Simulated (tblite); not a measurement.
**CH4F3NSi (SMILES CN[Si](F)(F)F): GFN1-xTB**

Aim: the vertical ionisation energy of CH4F3NSi at GFN1-xTB, from 2 runs. The job is set up through a Python script.

The calculation is run with tblite 0.8.0.

## 1. The system as given

CH4F3NSi: 10 atoms, total charge 0, spin state singlet. As SMILES, `CN[Si](F)(F)F`. Geometry: relaxed at PBE0-D4/def2-TZVP.

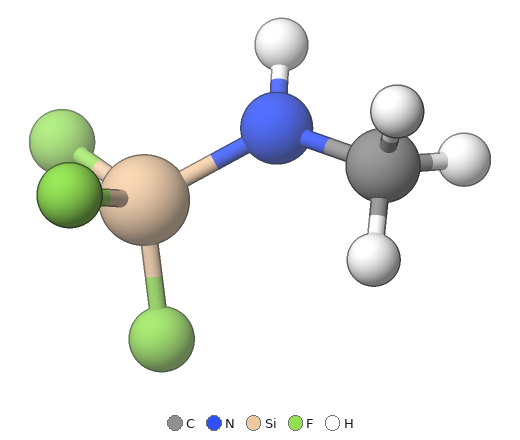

Viewed from a chosen angle; carbon grey, nitrogen blue, silicon light orange, fluorine green, hydrogen white.

## 2. Energy and forces at GFN1-xTB

script.py reads:

```python
# GFN1-xTB energy and gradient
import json
import numpy as np
from tblite.interface import Calculator

symbols = ["C", "N", "Si", "F", "F", "F", "H", "H", "H", "H"]
numbers = np.array([6, 7, 14, 9, 9, 9, 1, 1, 1, 1])
positions = np.array([  # bohr
    [0.363016, -1.991771, 1.776909],
    [1.151788, 0.135871, 0.238294],
    [-0.683136, 1.747052, -1.759902],
    [-2.188114, -0.094297, -3.555520],
    [1.025365, 3.570638, -3.377130],
    [-2.788291, 3.438735, -0.487738],
    [1.747619, -3.521505, 1.688092],
    [-1.419940, -2.745394, 1.065050],
    [0.079180, -1.472286, 3.758665],
    [2.869549, 0.836393, 0.658570],
])

calc = Calculator("GFN1-xTB", numbers, positions, charge=0, uhf=0)
calc.set("verbosity", 0)
calc.set("accuracy", 0.1)
calc.add("spin-polarization", 1.0)
wfn = calc.singlepoint()

print(f"total energy: {wfn.get('energy') * 2625.4996:.8f} kJ/mol")
eps = np.atleast_2d(wfn.get("orbital-energies")) * 27.211386
occ = np.atleast_2d(wfn.get("orbital-occupations"))
filled = occ.sum(axis=0) if eps.shape[0] == 1 else occ[0]
homo = np.nonzero(filled > 0.5)[0].max()
print("  MO   occupation   energy/eV")
for i in range(max(0, homo - 4), min(eps.shape[1], homo + 5)):
    print(f"{i + 1:4d} {filled[i]:10.4f} {eps[0, i]:12.4f}")
mu = wfn.get("dipole") * 2.541746
print(f"|mu|: {np.linalg.norm(mu):.4f} D, components " + " ".join(f"{c:.4f}" for c in mu))
q = wfn.get("charges")
g = wfn.get("gradient")
print("atom     charge      dE/dx        dE/dy        dE/dz   (Eh/bohr)")
for i, s in enumerate(symbols):
    print(f"{s:<2}{i + 1:<3} {q[i]:9.4f} {g[i, 0]:12.7f} {g[i, 1]:12.7f} {g[i, 2]:12.7f}")
print(f"gradient norm {np.linalg.norm(g):.6f} Eh/bohr")
out = {k: np.asarray(wfn.get(k)).tolist() for k in ("energy", "gradient", "charges", "dipole", "orbital-energies", "orbital-occupations")}
out.update(symbols=symbols, positions=(positions * 0.529177210903).tolist())
json.dump(out, open("results.json", "w"))
```

The run is started by

```sh
$ python script.py
```

The log of the run:

```text
total energy: -65606.00807429 kJ/mol
  MO   occupation   energy/eV
  15     1.0000     -14.2826
  16     1.0000     -14.2071
  17     1.0000     -14.1985
  18     1.0000     -13.2104
  19     1.0000     -11.2305
  20     0.0000      -4.0151
  21     0.0000      -3.3343
  22     0.0000      -2.3218
  23     0.0000      -2.0158
|mu|: 3.2375 D, components 1.8940 -1.3640 2.2436
atom     charge      dE/dx        dE/dy        dE/dz   (Eh/bohr)
C 1      0.0686    0.0008250    0.0103879   -0.0063590
N 2     -0.3700   -0.0082286   -0.0001737   -0.0037643
Si3      0.6606    0.0106697   -0.0102216    0.0159455
F 4     -0.2169    0.0010151    0.0010352    0.0014205
F 5     -0.2161   -0.0004819   -0.0001925    0.0001903
F 6     -0.2206    0.0035016   -0.0028888   -0.0014725
H 7      0.0185   -0.0027363   -0.0004671   -0.0001364
H 8      0.0410    0.0007649   -0.0012113    0.0005890
H 9      0.0197   -0.0016708   -0.0018926   -0.0001311
H 10     0.2151   -0.0036588    0.0056246   -0.0062820
gradient norm 0.028840 Eh/bohr
```

Wall time 0.83 s (1 thread of Intel Xeon at 2.50GHz (Skylake/Cascade Lake), shared host).

## 3. The doublet cation

script.py reads:

```python
import json
import numpy as np
from tblite.interface import Calculator

symbols = ["C", "N", "Si", "F", "F", "F", "H", "H", "H", "H"]
numbers = np.array([6, 7, 14, 9, 9, 9, 1, 1, 1, 1])
positions = np.array([  # bohr
    [0.363016, -1.991771, 1.776909],
    [1.151788, 0.135871, 0.238294],
    [-0.683136, 1.747052, -1.759902],
    [-2.188114, -0.094297, -3.555520],
    [1.025365, 3.570638, -3.377130],
    [-2.788291, 3.438735, -0.487738],
    [1.747619, -3.521505, 1.688092],
    [-1.419940, -2.745394, 1.065050],
    [0.079180, -1.472286, 3.758665],
    [2.869549, 0.836393, 0.658570],
])

calculator = Calculator("GFN1-xTB", numbers, positions, charge=1, uhf=1)
calculator.set("accuracy", 0.1)
calculator.add("spin-polarization", 1.0)
res = calculator.singlepoint()

print(f"total energy: {res.get('energy') * 627.5095:.8f} kcal/mol")
eps = np.atleast_2d(res.get("orbital-energies")) * 27.211386
occ = np.atleast_2d(res.get("orbital-occupations"))
filled = occ.sum(axis=0) if eps.shape[0] == 1 else occ[0]
homo = np.nonzero(filled > 0.5)[0].max()
print(f"HOMO {eps[0, homo]:.4f} eV")
if homo + 1 < eps.shape[1]:
    print(f"LUMO {eps[0, homo + 1]:.4f} eV, gap {eps[0, homo + 1] - eps[0, homo]:.4f} eV")
mu = res.get("dipole") * 2.541746
print(f"Dipole moment: {np.linalg.norm(mu):.4f} D, components " + " ".join(f"{c:.4f}" for c in mu))
q = res.get("charges")
g = res.get("gradient")
print("atom     charge      dE/dx        dE/dy        dE/dz   (Eh/bohr)")
for i, s in enumerate(symbols):
    print(f"{s:<2}{i + 1:<3} {q[i]:9.4f} {g[i, 0]:12.7f} {g[i, 1]:12.7f} {g[i, 2]:12.7f}")
print(f"gradient norm {np.linalg.norm(g):.6f} Eh/bohr")
out = {k: np.asarray(res.get(k)).tolist() for k in ("energy", "gradient", "charges", "dipole", "orbital-energies", "orbital-occupations")}
out.update(symbols=symbols, positions=(positions * 0.529177210903).tolist())
json.dump(out, open("results.json", "w"))
```

The run is started by

```sh
$ python script.py
```

The log of the run:

```text
------------------------------------------------------------
  cycle        total energy    energy error   density error
------------------------------------------------------------
      1     -24.00752563590  -2.4147643E+01   4.6662350E-01
      2     -24.34721033157  -3.3968470E-01   2.7821884E-01
      3     -24.31675972998   3.0450602E-02   1.7304365E-01
      4     -24.41630990896  -9.9550179E-02   5.4947518E-02
      5     -24.44474744095  -2.8437532E-02   1.3269847E-02
      6     -24.44477113813  -2.3697180E-05   7.6266875E-03
      7     -24.44505265409  -2.8151596E-04   3.1587153E-03
      8     -24.44507417014  -2.1516055E-05   1.0071598E-03
      9     -24.44507833573  -4.1655924E-06   2.9576159E-04
     10     -24.44507836326  -2.7529850E-08   6.9776499E-05
     11     -24.44507837151  -8.2415852E-09   3.8281449E-05
     12     -24.44507837223  -7.2529005E-10   8.6069638E-06
     13     -24.44507837227  -4.2120973E-11   3.3141731E-06
     14     -24.44507837231  -3.1970870E-11   9.1038960E-07
------------------------------------------------------------

 total:                                   0.064 sec
total energy: -15339.51890687 kcal/mol
HOMO -19.0313 eV
LUMO -10.1761 eV, gap 8.8552 eV
Dipole moment: 4.9361 D, components 3.3314 -1.6358 3.2544
atom     charge      dE/dx        dE/dy        dE/dz   (Eh/bohr)
C 1      0.0592    0.0019606   -0.0058643    0.0191542
N 2     -0.0840   -0.0138330    0.0426366   -0.0524254
Si3      0.7632    0.0502941   -0.0450554    0.0615871
F 4     -0.1423   -0.0090069   -0.0014474   -0.0075817
F 5     -0.1414    0.0025668    0.0090798   -0.0078776
F 6     -0.1310   -0.0106379    0.0077840   -0.0037800
H 7      0.1338   -0.0066073   -0.0024622   -0.0029977
H 8      0.1082    0.0019059   -0.0024332    0.0004919
H 9      0.1472   -0.0055312   -0.0039921   -0.0015161
H 10     0.2871   -0.0111110    0.0017541   -0.0050547
gradient norm 0.119434 Eh/bohr
```

Run time: 1.4 s. Hardware: 1 thread of Intel Xeon at 2.50GHz (Skylake/Cascade Lake), shared host.

## 4. Results

Level: GFN1-xTB.

| quantity | value |
| --- | --- |
| singlet CH4F3NSi: total energy | -24.98801 Eh |
| singlet CH4F3NSi: dipole moment | 3.24 D |
| singlet CH4F3NSi: HOMO energy | -11.23 eV |
| singlet CH4F3NSi: LUMO energy | -4.02 eV |
| singlet CH4F3NSi: HOMO–LUMO gap | 7.22 eV |
| singlet CH4F3NSi: largest force on an atom | 1.118 eV/Å |
| doublet cation: total energy | -24.44508 Eh |
| doublet cation: HOMO energy (α spin) | -19.03 eV |
| doublet cation: LUMO energy (α spin) | -10.18 eV |
| doublet cation: largest force on an atom | 4.700 eV/Å |
| vertical ionisation energy (to the doublet cation) | 14.774 eV |

**Reading.** The vertical ionisation energy comes to 14.77 eV (341 kcal/mol). The largest force (singlet CH4F3NSi) is 1.12 eV/Å: the shape isn't a stationary point for this species at this level. xTB total energies overstate such differences by several eV unless an empirical shift is taken off; none is applied here.
